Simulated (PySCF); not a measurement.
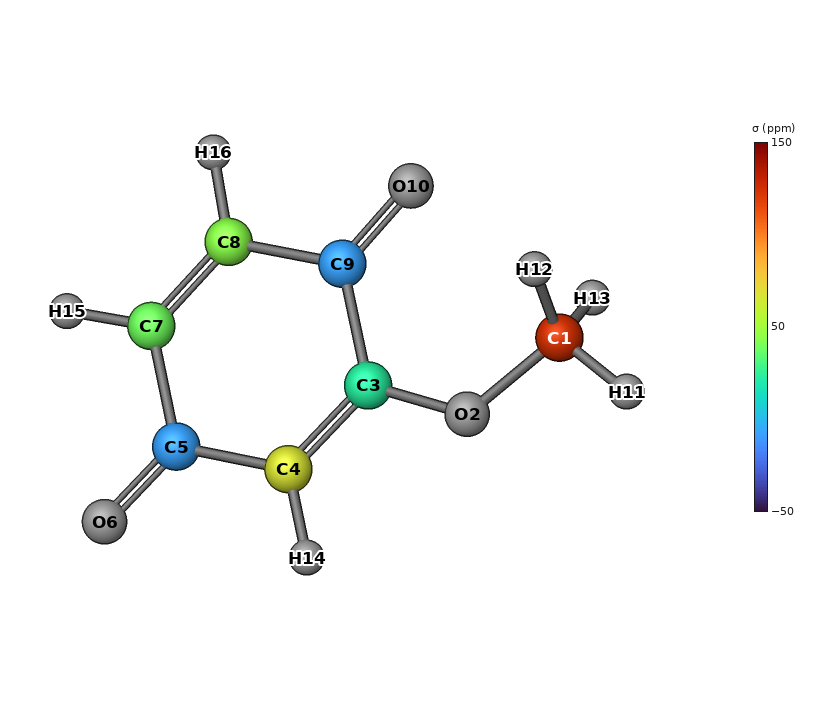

Atoms are coloured by their isotropic NMR shieldings (C only, the others grey). The geometry was computed by an optimisation with PBE0-D3(BJ)/def2-SVP. No frequency run is at hand to confirm it as a minimum. Method: GIAO ωB97X-D/pcSseg-1 NMR shielding, non-relativistic, gas phase (PySCF 2.14.0).

Question: Which C atom is the most shielded (lowest chemical shift)?

Answer: C1 (124.1 ppm).

Question: Which C atom is the least shielded (highest chemical shift)?

Answer: C5, C9 (−7.2 ppm).

Question: How wide is the range of C shifts?

Answer: 131.3 ppm.

Give the isotropic NMR shieldings of the C atoms atom by atom.

| atom | σ (ppm) |
| --- | --- |
| C1 | 124.1 |
| C3 | 22.9 |
| C4 | 66.5 |
| C5 | −7.2 |
| C7 | 38.7 |
| C8 | 44.4 |
| C9 | −7.2 |

The wB97X-D/pcSseg-1 NMR shielding run behind this (16 atoms in its input) took 38 s of wall time on one thread (processor not recorded).
